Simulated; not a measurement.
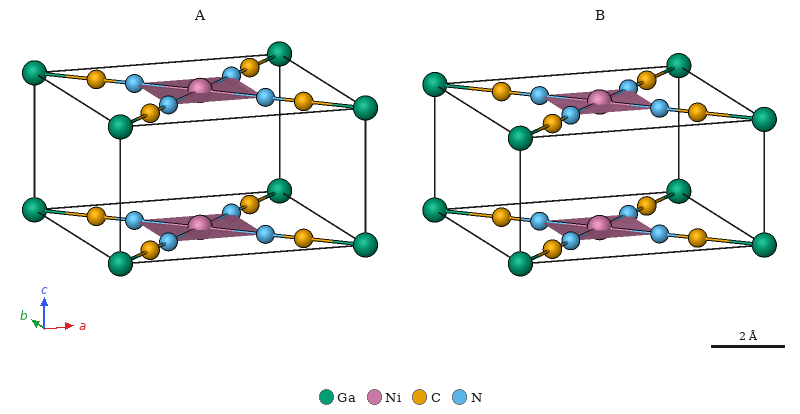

Two geometries of crystalline GaNiC₄N₄ (a generated structure, set up in P4/mmm) (coarse preliminary run), drawn at one scale. One is the start of a relaxation, the other its converged end. Style: polyhedral. Shown: the cell of the calculation, slightly off an axis.

Computed with DFT PBE, scalar-relativistic, plane waves, PAW. Set-up: plane-wave cutoff 420 eV; k-point mesh 4 × 4 × 4; occupations gaussian; smearing width 0.1 eV; collinear spin; cell and atoms relaxed; force threshold 0.04 eV/Å; at most 70 steps.

Question: Which geometry has the lower energy?

Answer: Structure B is the relaxed one. The largest moves relative to the cell, 0.16 Å, are those of N atoms. By element the largest moves are N 0.16 Å, C 0.16 Å. Ga and Ni stay in place. The volume changes by −9.2 %, with a = b 7.175 → 7.140 Å (−0.5 %), c 3.879 → 3.558 Å (−8.3 %). Some distances before and after: N–Ni 2.008 → 1.839 Å, C–Ga 1.896 → 2.043 Å. The space group stays P4/mmm (No. 123). The energy falls by 1.088 eV per cell of the calculation in 5 accepted moves (7 points after the start). The largest force component goes from 2.1 to 0.0055 eV/Å. Pressure: 3.06 GPa at the start and −0.15 GPa at the end. The line search rejected the trial step at point 2 of the run, counted from 0. The SCF was repeated once at an unchanged geometry on a basis and grid sized afresh for the cell, which shifted the energy by 20.4 meV per cell of the calculation at most. The program noted that the starting moments weren't kept. The run may lie on a higher electronic state than the lowest, so the end point isn't shown to be the ground-state structure. The run took 11 min on 1 thread of Intel(R) Xeon(R) Processor @ 2.50GHz (Skylake/Cascade Lake) (shared host), peak memory 0.67 GiB.

Limits of the set-up: the k-point mesh may be coarse for a cell with partly filled bands; without a dispersion correction the spacing of layers or molecules that only dispersion holds together is unreliable.
